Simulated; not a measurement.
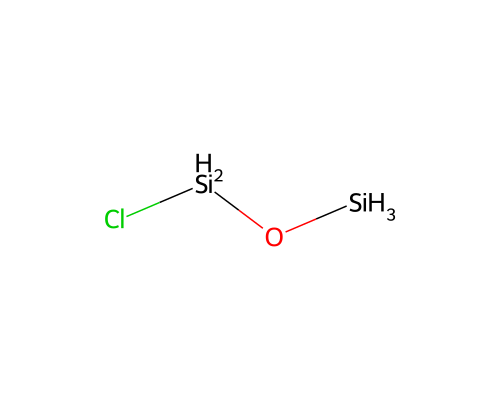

The drawing above gives the connectivity. The computed structure is the end point of a PBE-D4/def2-SVP optimisation. No frequency run is at hand to confirm it as a minimum.

What does the molecule look like in three dimensions?

It has 9 atoms: 1 chlorine, 5 hydrogen, 1 oxygen and 2 silicon (ClH₅OSi₂). Its SMILES string is `[SiH3]O[SiH2]Cl`. It has no ring. Among its groups: Si–H bond, Si–O bond. This geometry has Cs symmetry. Coordination: 2 Si tetrahedral; 1 O bent.

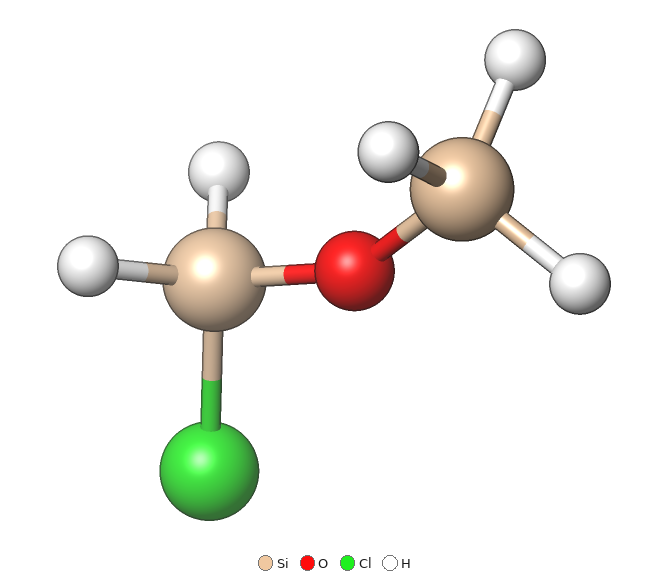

The run behind this (9 atoms in its input) took 2.9 s (wall time) on 4 threads (processor not recorded). The program was a development build.
